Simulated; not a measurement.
**Geometry relaxation of PtSe₂ (part 1 of 2)**

PtSe₂ (slab, 3 atoms in the cell), computed with DFT PBE+D3(BJ), scalar-relativistic, plane waves, PAW, no spin polarisation.

It belongs to a series of runs on one base structure; here: sheet relaxed with its cell in the plane. Figures and captions count atoms from 1; the log counts them from 0 in places.

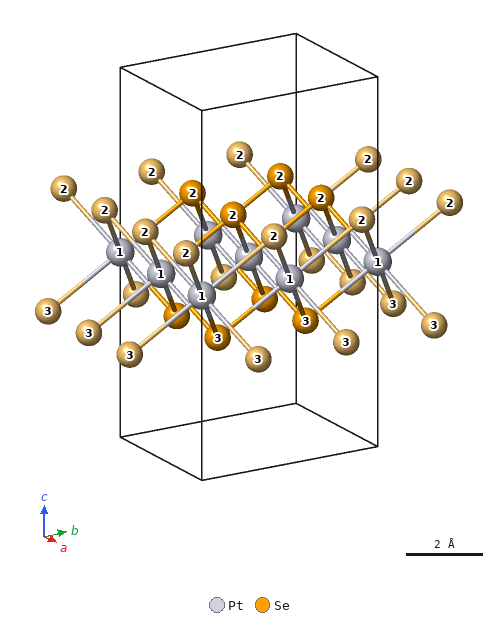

Figure 1. The input geometry (ball-and-stick view of the 2 × 2 repeat of the cell, with the vacuum cut short, seen slightly off an axis; neighbours outside the cell are drawn fainter; atoms are numbered from 1 in the order of the input). An atom can appear more than once, as a periodic image.

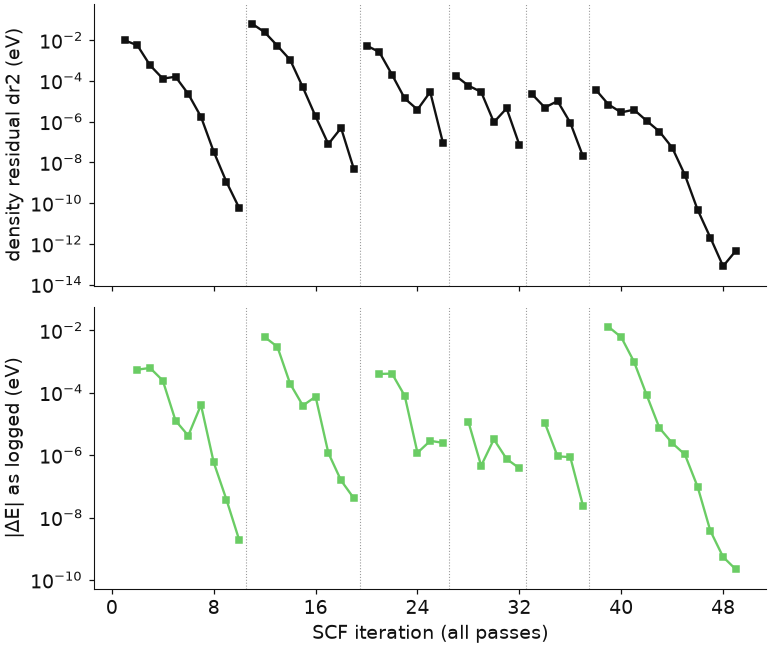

Figure 2. Convergence of the self-consistent field: density residual dr2 and size of the energy change against the SCF iteration. The dotted lines part the SCF passes of the relaxation: geometry steps, rejected trials and re-solves on a re-selected basis. The 6 passes take 5 to 12 iterations each, 49 in all.

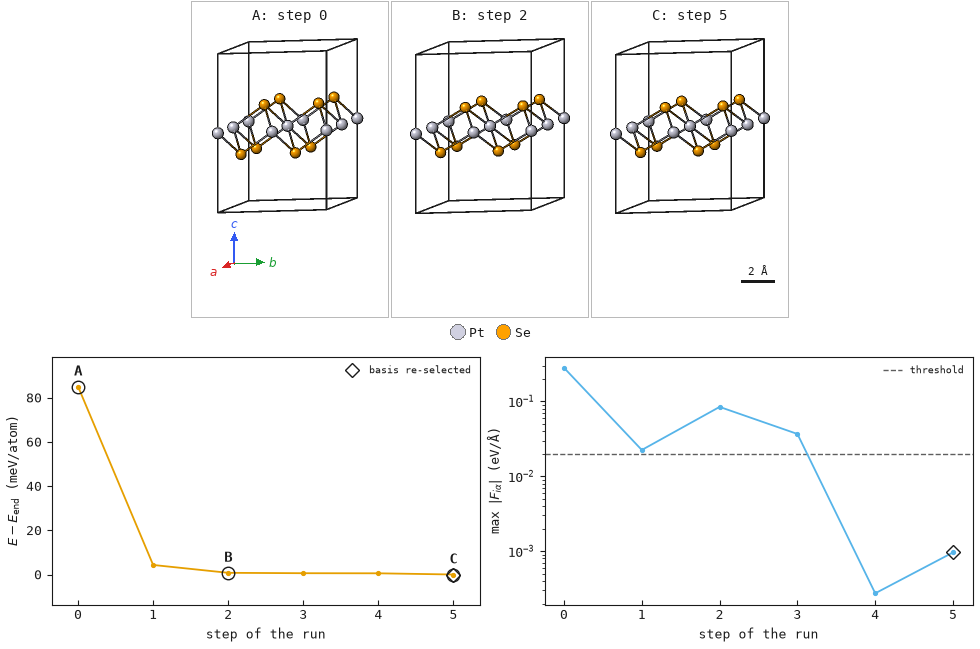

Figure 3. Frames of the relaxation (ball-and-stick view of the 2 × 2 repeat of the cell, with the vacuum cut short, seen slightly off an axis) above the curves, on which the letters mark them (the first geometry is step 0 here and step 1 in the log).

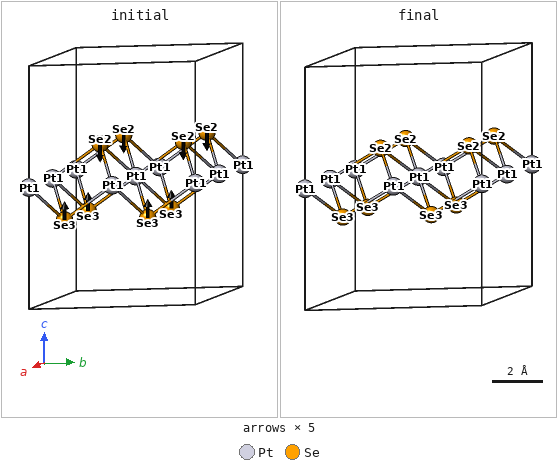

Figure 4. Before (left) and after (right) the relaxation, at one scale (ball-and-stick view of the 2 × 2 repeat of the cell, with the vacuum cut short, seen slightly off an axis). The black arrows give the displacements (without the part carried along by the change of the cell), magnified 5 times. After 4 geometry steps the energy has fallen by 84.5 meV per atom. The largest force component goes from 0.28 to 0.00096 eV/Å. The largest moves relative to the cell, 0.15 Å, are those of Se2 and Se3. Pt stays in place. In the plane the drawn cell goes a 6.977 → 7.412 Å (+6.2 %), b 6.977 → 7.412 Å (+6.2 %). Among the contacts that change: Pt1–Se2 2.499 → 2.517 Å. Among the angles that change: Se2–Pt1–Se2 88.5° → 94.8°, Se2–Pt1–Se3 91.5° → 85.2°, Pt1–Se3–Pt1 88.5° → 94.8°. A last SCF at the same geometry on a re-selected plane-wave basis shifts the energy by −0.5 meV per atom. (Atoms are counted from 1 in the order of the input.)

The input that produced these results follows, with the program's output.

Input
```yaml
crystal:
  lattice:
    - [3.48853056, 0.0, 0.0]
    - [-1.74426528, 3.02115609, 0.0]
    - [0.0, 0.0, 22.9588359756]
  atoms:
    - { symbol: Pt, position: [0.0, 0.0, 0.5] }
    - { symbol: Se, position: [0.33333333, 0.66666667, 0.5644378482] }
    - { symbol: Se, position: [0.66666667, 0.33333333, 0.4355621518] }
basis:
  ecutwfc: 420.0
  fft_grid_basis: typed
kpoints:
  mp_grid: { grid: [12, 12, 1] }
hamiltonian:
  xc: pbe
  dispersion: d3bj
  pseudopotentials: { kind: paw }
scf:
  occupations: { method: gaussian, width: 0.05 }
output:
  forces: true
  eigenvalues: true
  stress: true
efield:
  axis: 3
  dipole_correction: true
  ramp_width: 0.04
relax:
  adjacent_minimum: "off"
  f_tol: 0.02
  max_steps: 60
  cell: { fix: [c, alpha, beta], stress_tol: 0.05 }
```

Run as:
```bash
dft run input.yaml --threads 4 --pin off --max-ram 8847MiB --backend cpu --events-out ev --progress --plain --runs-dir out
```

Output
```
Engine: dft, x86_64-unknown-linux-gnu
Pseudopotentials: kind: paw
Pseudopotential: Pt, paw, valence charge 18, recommended cutoff 420 eV (normal), Pt.paw
Pseudopotential: Se, paw, valence charge 16, recommended cutoff 420 eV (normal), Se.paw
Functional definition: PBE
  parameter kappa = 0.804
  parameter beta = 0.06672455060314922
  exchange = pbe_x(kappa = kappa, mu = beta*pi^2/3)
  correlation = pbe_c(beta = beta)
Crystal: 3 atoms, lattice volume = 241.972 Å³
Basis set: ecut = 420 eV, 4715 PW (Γ), exchange–correlation on 48×48×320 points (8 copies of the dense FFT grid, shifted against one another)
Bands: 30, of which v1, the nominal top of the filled ones, is band 25 counted from 1 (24 counted from 0)
Symmetry: 6 space group operations
k-points: 19 of 144 (time reversal used)
Non-local potential: Pt, projectors of the file, l = 0: 3, l = 1: 2, l = 2: 2, l = 3: 1
Non-local potential: Se, projectors of the file, l = 0: 2, l = 1: 2, l = 2: 3, l = 3: 1
PAW form: soft (Blöchl's): semilocal exchange-correlation on the pseudo side does not see the compensation charge
PAW one-centre angular grid: Pt, 590 points (default); XC on 64 Gauss nodes
PAW one-centre angular grid: Se, 590 points (default); XC on 64 Gauss nodes
Initial density: superposition of atomic densities (neutral atoms: chi_scale 0, normalization atom), corrected by the library's trained network
Initial wavefunctions: pseudopotential atomic-orbital guess
Functional: x = pbe(κ = 0.804, μ = 0.2195149727645171), c = pbe(β = 0.06672455060314922)
SCF iter   1: F=—  HF=-23462.993112 eV  |F-HF|=—  |Δ(HF+E_count)|=         —  Δρ=2.31e-3  dr2=9.82e-3  ethr=1.77e-3  p=0.000 e·Å  D=9.37e-14 V/Å  ΔV_dip=-0.00 eV  dr2_dipole=9.39e-9  V_vac-E_F(+/−)=4.79/4.79 eV  ⟨swp⟩=8.6  Hψ=2726  notcnv=0
efield: sawtooth ramp at fractional position 0.9800 (placed from the atoms, in the widest stretch of the axis that holds none; the zero of the levels goes with the place), width 0.0400; the density the first Hamiltonian is built on has a dipole p = 0.000 e·Å; the dipole correction subtracts the counter field D = 9.37e-14 V/Å, which shifts the + side's vacuum level by -0.00 eV against the − side's; the planar-averaged density in the ramp window peaks in size at 1.4e-5 e/Å³
preconditioner: auto → Resta (q_TF=auto, 2.098 Å⁻¹)  ε∞=2.4  [insulator: Δε(μ)=0.690 eV  Ē_g=9.427 eV  σ=0.050 eV  W_gap=1.00  n_scr=32 (ndim 8)  ℏωp=11.2 eV  f_vac=0.721  D(μ)=0.00/eV (n_scr^D=0)  ε∞_Penn≈2.4  vacuum switching on, ρ_ref=6.4e-3 e/Å³]
SCF iter   2: F=—  HF=-23462.992563 eV  |F-HF|=—  |Δ(HF+E_count)|=   5.49e-4  Δρ=1.16e-3  dr2=5.61e-3  ethr=1.96e-5  p=0.000 e·Å  D=2.50e-5 V/Å  ΔV_dip=-0.00 eV  dr2_dipole=1.88e-7  V_vac-E_F(+/−)=4.76/4.76 eV  ⟨swp⟩=2.3  Hψ=1138  notcnv=0  defer=14
SCF iter   3: F=—  HF=-23462.991938 eV  |F-HF|=—  |Δ(HF+E_count)|=   6.24e-4  Δρ=7.05e-4  dr2=5.83e-4  ethr=1.12e-5  p=-0.000 e·Å  D=-4.37e-5 V/Å  ΔV_dip=0.00 eV  dr2_dipole=4.07e-7  V_vac-E_F(+/−)=4.72/4.72 eV  ⟨swp⟩=2.0  Hψ=708  notcnv=0  defer=14
SCF iter   4: F=—  HF=-23462.992184 eV  |F-HF|=—  |Δ(HF+E_count)|=   2.46e-4  Δρ=1.40e-4  dr2=1.29e-4  ethr=1.17e-6  p=0.000 e·Å  D=2.95e-4 V/Å  ΔV_dip=-0.01 eV  dr2_dipole=1.99e-5  V_vac-E_F(+/−)=4.66/4.67 eV  ⟨swp⟩=2.0  Hψ=791  notcnv=0  defer=14
SCF iter   5: F=—  HF=-23462.992197 eV  |F-HF|=—  |Δ(HF+E_count)|=   1.28e-5  Δρ=9.60e-5  dr2=1.60e-4  ethr=2.58e-7  p=-0.001 e·Å  D=-3.74e-4 V/Å  ΔV_dip=0.01 eV  dr2_dipole=3.24e-5  V_vac-E_F(+/−)=4.67/4.66 eV  ⟨swp⟩=2.0  Hψ=624  notcnv=0  defer=14
SCF iter   6: F=—  HF=-23462.992192 eV  |F-HF|=—  |Δ(HF+E_count)|=   4.22e-6  Δρ=4.59e-5  dr2=2.28e-5  ethr=2.58e-7  p=-0.000 e·Å  D=-1.33e-4 V/Å  ΔV_dip=0.00 eV  dr2_dipole=4.07e-6  V_vac-E_F(+/−)=4.66/4.66 eV  ⟨swp⟩=1.2  Hψ=555  notcnv=0  defer=14
SCF iter   7: F=—  HF=-23462.992233 eV  |F-HF|=—  |Δ(HF+E_count)|=   4.05e-5  Δρ=1.36e-5  dr2=1.72e-6  ethr=4.55e-8  p=-0.000 e·Å  D=-3.03e-5 V/Å  ΔV_dip=0.00 eV  dr2_dipole=3.08e-7  V_vac-E_F(+/−)=4.66/4.66 eV  ⟨swp⟩=1.9  Hψ=675  notcnv=0  defer=19
iter 8 did not close the SCF: its close was put off until two iterations running show no level that it waits for move by more than its bar (scf_convergence_deferred on its scf_iter line)
SCF iter   8: F=-23462.992234 eV  HF=-23462.992234 eV  |F-HF|=1.25e-8  |Δ(HF+E_count)|=   5.84e-7  Δρ=2.18e-6  dr2=3.32e-8  ethr=2.00e-10  p=-0.000 e·Å  D=-3.00e-6 V/Å  ΔV_dip=0.00 eV  dr2_dipole=4.11e-9  V_vac-E_F(+/−)=4.66/4.66 eV  ⟨swp⟩=10.9  Hψ=2776  notcnv=0
iter 9 did not close the SCF: its close was put off until two iterations running show no level that it waits for move by more than its bar (scf_convergence_deferred on its scf_iter line)
SCF iter   9: F=-23462.992234 eV  HF=-23462.992234 eV  |F-HF|=1.48e-9  |Δ(HF+E_count)|=   3.74e-8  Δρ=5.97e-7  dr2=1.09e-9  ethr=6.64e-11  p=0.000 e·Å  D=7.96e-8 V/Å  ΔV_dip=-0.00 eV  dr2_dipole=5.59e-11  V_vac-E_F(+/−)=4.66/4.66 eV  ⟨swp⟩=3.6  Hψ=2007  notcnv=0
SCF iter  10: F=-23462.992234 eV  HF=-23462.992234 eV  |F-HF|=1.06e-10  |Δ(HF+E_count)|=   1.91e-9  Δρ=1.39e-7  dr2=5.73e-11  ethr=2.18e-12  p=-0.000 e·Å  D=-6.53e-8 V/Å  ΔV_dip=0.00 eV  dr2_dipole=1.59e-12  V_vac-E_F(+/−)=4.66/4.66 eV  ⟨swp⟩=1.7  Hψ=1736  notcnv=0
SCF 1 converged in 10 iterations: F = -23462.992234 eV  dr2 = 5.73e-11
  greatest PAW one-centre occupation: 1.000 electrons in one spin orbital (limit 2), on the Pt atom at site 0 (counted from 0), in its partial waves of l = 0
relax step   1: F+E_penalty+E_count = -23462.99223363 eV  Δ(F+E_penalty+E_count) = +0.000e0 eV  max|allowed force component| = 2.811e-1 eV/Å  Δτ_max = 0.0000 Å  P = +1.304 GPa  Ω = 241.972 Å³  fix = [c, alpha, beta]  reactions: c -0.554 GPa  (10 SCF iters, dr2 threshold 1.00e-7 eV, accepted)
Crystal: 3 atoms, lattice volume = 266.140 Å³
Basis set: ecut = 420 eV, 5177 PW (Γ), exchange–correlation on 48×48×320 points (8 copies of the dense FFT grid, shifted against one another)
Initial density: handed on by an earlier stage of this run
Initial wavefunctions: those handed on with the density
iter 1 solved again at ethr=1.24e-4 eV; its pass at ethr=3.10e-3 eV (dr2=6.22e-2 eV) is discarded
SCF iter   1: F=—  HF=-23463.243585 eV  |F-HF|=—  |Δ(HF+E_count)|=         —  Δρ=5.99e-3  dr2=6.47e-2  ethr=1.24e-4  p=-0.000 e·Å  D=-6.53e-8 V/Å  ΔV_dip=0.00 eV  dr2_dipole=6.27e-14  V_vac-E_F(+/−)=4.77/4.77 eV  ⟨swp⟩=1.3  Hψ=3622  notcnv=0
efield: sawtooth ramp at fractional position 0.9800 (handed on by an earlier solve), width 0.0400; the density the first Hamiltonian is built on has a dipole p = -0.000 e·Å; the dipole correction subtracts the counter field D = -6.53e-8 V/Å, which shifts the + side's vacuum level by +0.00 eV against the − side's; the planar-averaged density in the ramp window peaks in size at 1.3e-5 e/Å³
preconditioner: auto → Resta (q_TF=auto, 2.065 Å⁻¹)  ε∞=2.3  [insulator: Δε(μ)=1.265 eV  Ē_g=9.420 eV  σ=0.050 eV  W_gap=1.00  n_scr=44 (ndim 8)  ℏωp=10.7 eV  f_vac=0.736  D(μ)=0.00/eV (n_scr^D=0)  ε∞_Penn≈2.3  vacuum switching on, ρ_ref=6.4e-3 e/Å³]
SCF iter   2: F=—  HF=-23463.237476 eV  |F-HF|=—  |Δ(HF+E_count)|=   6.11e-3  Δρ=3.22e-3  dr2=2.45e-2  ethr=1.24e-4  p=-0.000 e·Å  D=-8.54e-9 V/Å  ΔV_dip=0.00 eV  dr2_dipole=1.16e-13  V_vac-E_F(+/−)=4.76/4.76 eV  ⟨swp⟩=2.0  Hψ=822  notcnv=0
SCF iter   3: F=—  HF=-23463.234504 eV  |F-HF|=—  |Δ(HF+E_count)|=   2.97e-3  Δρ=1.84e-3  dr2=5.28e-3  ethr=4.90e-5  p=0.000 e·Å  D=5.19e-8 V/Å  ΔV_dip=-0.00 eV  dr2_dipole=5.16e-14  V_vac-E_F(+/−)=4.83/4.83 eV  ⟨swp⟩=2.0  Hψ=806  notcnv=0  defer=1
SCF iter   4: F=—  HF=-23463.234310 eV  |F-HF|=—  |Δ(HF+E_count)|=   1.94e-4  Δρ=8.21e-4  dr2=1.08e-3  ethr=1.06e-5  p=-0.000 e·Å  D=-5.07e-8 V/Å  ΔV_dip=0.00 eV  dr2_dipole=4.79e-13  V_vac-E_F(+/−)=4.85/4.85 eV  ⟨swp⟩=1.2  Hψ=691  notcnv=0  defer=1
SCF iter   5: F=—  HF=-23463.234271 eV  |F-HF|=—  |Δ(HF+E_count)|=   3.88e-5  Δρ=1.79e-4  dr2=4.81e-5  ethr=2.16e-6  p=0.000 e·Å  D=2.21e-7 V/Å  ΔV_dip=-0.00 eV  dr2_dipole=7.91e-12  V_vac-E_F(+/−)=4.87/4.87 eV  ⟨swp⟩=2.9  Hψ=1019  notcnv=0  defer=1
SCF iter   6: F=—  HF=-23463.234346 eV  |F-HF|=—  |Δ(HF+E_count)|=   7.50e-5  Δρ=2.80e-5  dr2=1.80e-6  ethr=9.63e-8  p=-0.000 e·Å  D=-7.46e-7 V/Å  ΔV_dip=0.00 eV  dr2_dipole=8.63e-11  V_vac-E_F(+/−)=4.87/4.87 eV  ⟨swp⟩=2.8  Hψ=1037  notcnv=0  defer=1
iter 7 did not close the SCF: its close was put off until two iterations running show no level that it waits for move by more than its bar (scf_convergence_deferred on its scf_iter line)
SCF iter   7: F=-23463.234347 eV  HF=-23463.234347 eV  |F-HF|=8.78e-8  |Δ(HF+E_count)|=   1.18e-6  Δρ=5.51e-6  dr2=7.90e-8  ethr=6.00e-10  p=0.000 e·Å  D=3.37e-6 V/Å  ΔV_dip=-0.00 eV  dr2_dipole=1.74e-9  V_vac-E_F(+/−)=4.88/4.88 eV  ⟨swp⟩=10.2  Hψ=2941  notcnv=0
SCF iter   8: F=—  HF=-23463.234347 eV  |F-HF|=—  |Δ(HF+E_count)|=   1.54e-7  Δρ=4.57e-6  dr2=4.87e-7  ethr=1.58e-10  p=-0.000 e·Å  D=-2.53e-5 V/Å  ΔV_dip=0.00 eV  dr2_dipole=9.82e-8  V_vac-E_F(+/−)=4.88/4.88 eV  ⟨swp⟩=2.2  Hψ=772  notcnv=0  recentre
SCF iter   9: F=-23463.234347 eV  HF=-23463.234347 eV  |F-HF|=1.19e-9  |Δ(HF+E_count)|=   4.17e-8  Δρ=1.13e-6  dr2=4.80e-9  ethr=1.58e-10  p=0.000 e·Å  D=1.64e-6 V/Å  ΔV_dip=-0.00 eV  dr2_dipole=4.06e-10  V_vac-E_F(+/−)=4.88/4.88 eV  ⟨swp⟩=3.8  Hψ=2007  notcnv=0
SCF 2 converged in 9 iterations: F = -23463.234347 eV  dr2 = 4.80e-9
relax step   2: F+E_penalty+E_count = -23463.23434706 eV  Δ(F+E_penalty+E_count) = -2.421e-1 eV  max|allowed force component| = 2.245e-2 eV/Å  Δτ_max = 0.1291 Å  P = +0.391 GPa  Ω = 266.140 Å³  energy of the carried Pulay correction = -1.170e-3 eV  fix = [c, alpha, beta]  reactions: c +0.035 GPa  (9 SCF iters, dr2 threshold 3.00e-7 eV, accepted)
Crystal: 3 atoms, lattice volume = 273.421 Å³
Basis set: ecut = 420 eV, 5357 PW (Γ), exchange–correlation on 48×48×320 points (8 copies of the dense FFT grid, shifted against one another)
iter 1 solved again at ethr=1.01e-5 eV; its pass at ethr=3.10e-3 eV (dr2=5.03e-3 eV) is discarded
SCF iter   1: F=—  HF=-23463.245748 eV  |F-HF|=—  |Δ(HF+E_count)|=         —  Δρ=1.45e-3  dr2=5.42e-3  ethr=1.01e-5  p=0.000 e·Å  D=1.64e-6 V/Å  ΔV_dip=-0.00 eV  dr2_dipole=4.64e-10  V_vac-E_F(+/−)=4.94/4.94 eV  ⟨swp⟩=2.0  Hψ=3458  notcnv=0
efield: sawtooth ramp at fractional position 0.9800 (handed on by an earlier solve), width 0.0400; the density the first Hamiltonian is built on has a dipole p = 0.000 e·Å; the dipole correction subtracts the counter field D = 1.64e-6 V/Å, which shifts the + side's vacuum level by -0.00 eV against the − side's; the planar-averaged density in the ramp window peaks in size at 1.1e-5 e/Å³
preconditioner: auto → Resta (q_TF=auto, 2.055 Å⁻¹)  ε∞=2.3  [insulator: Δε(μ)=1.347 eV  Ē_g=9.337 eV  σ=0.050 eV  W_gap=1.00  n_scr=44 (ndim 8)  ℏωp=10.5 eV  f_vac=0.737  D(μ)=0.00/eV (n_scr^D=0)  ε∞_Penn≈2.3  vacuum switching on, ρ_ref=6.3e-3 e/Å³]
SCF iter   2: F=—  HF=-23463.245348 eV  |F-HF|=—  |Δ(HF+E_count)|=   4.00e-4  Δρ=8.43e-4  dr2=2.62e-3  ethr=1.01e-5  p=-0.000 e·Å  D=-3.95e-6 V/Å  ΔV_dip=0.00 eV  dr2_dipole=2.22e-9  V_vac-E_F(+/−)=4.93/4.93 eV  ⟨swp⟩=2.0  Hψ=769  notcnv=0
SCF iter   3: F=—  HF=-23463.244937 eV  |F-HF|=—  |Δ(HF+E_count)|=   4.11e-4  Δρ=4.36e-4  dr2=2.02e-4  ethr=5.24e-6  p=0.000 e·Å  D=3.27e-6 V/Å  ΔV_dip=-0.00 eV  dr2_dipole=1.58e-9  V_vac-E_F(+/−)=4.95/4.95 eV  ⟨swp⟩=2.0  Hψ=699  notcnv=0
SCF iter   4: F=—  HF=-23463.245017 eV  |F-HF|=—  |Δ(HF+E_count)|=   7.96e-5  Δρ=7.46e-5  dr2=1.37e-5  ethr=4.04e-7  p=-0.000 e·Å  D=-2.08e-5 V/Å  ΔV_dip=0.00 eV  dr2_dipole=6.16e-8  V_vac-E_F(+/−)=4.96/4.96 eV  ⟨swp⟩=2.1  Hψ=947  notcnv=0
SCF iter   5: F=—  HF=-23463.245018 eV  |F-HF|=—  |Δ(HF+E_count)|=   1.19e-6  Δρ=2.27e-5  dr2=3.89e-6  ethr=2.74e-8  p=0.000 e·Å  D=6.26e-5 V/Å  ΔV_dip=-0.00 eV  dr2_dipole=5.85e-7  V_vac-E_F(+/−)=4.96/4.96 eV  ⟨swp⟩=2.0  Hψ=738  notcnv=0
SCF iter   6: F=—  HF=-23463.245021 eV  |F-HF|=—  |Δ(HF+E_count)|=   2.87e-6  Δρ=3.49e-5  dr2=2.86e-5  ethr=7.77e-9  p=-0.000 e·Å  D=-1.94e-4 V/Å  ΔV_dip=0.00 eV  dr2_dipole=5.65e-6  V_vac-E_F(+/−)=4.96/4.96 eV  ⟨swp⟩=2.0  Hψ=747  notcnv=0  recentre
SCF iter   7: F=-23463.245018 eV  HF=-23463.245018 eV  |F-HF|=3.50e-8  |Δ(HF+E_count)|=   2.49e-6  Δρ=6.49e-6  dr2=9.03e-8  ethr=6.00e-10  p=0.000 e·Å  D=2.04e-6 V/Å  ΔV_dip=-0.00 eV  dr2_dipole=6.23e-10  V_vac-E_F(+/−)=4.96/4.96 eV  ⟨swp⟩=5.9  Hψ=2982  notcnv=0
SCF 3 converged in 7 iterations: F = -23463.245018 eV  dr2 = 9.03e-8
relax step   3: F+E_penalty+E_count = -23463.24501809 eV  Δ(F+E_penalty+E_count) = -1.067e-2 eV  max|allowed force component| = 8.443e-2 eV/Å  Δτ_max = 0.0192 Å  P = -0.129 GPa  Ω = 273.421 Å³  energy of the carried Pulay correction = -1.501e-3 eV  fix = [c, alpha, beta]  reactions: c -0.134 GPa  (7 SCF iters, dr2 threshold 3.00e-7 eV, accepted)
Crystal: 3 atoms, lattice volume = 273.314 Å³
iter 1 solved again at ethr=3.68e-7 eV; its pass at ethr=3.10e-3 eV (dr2=1.84e-4 eV) is discarded
```

Timing: the run behind this (3 atoms in its input) took 28 s on 4 threads of AMD EPYC 7R43 (Zen 3), with a peak memory of 0.65 GiB. The host was shared, and the program was a development build.
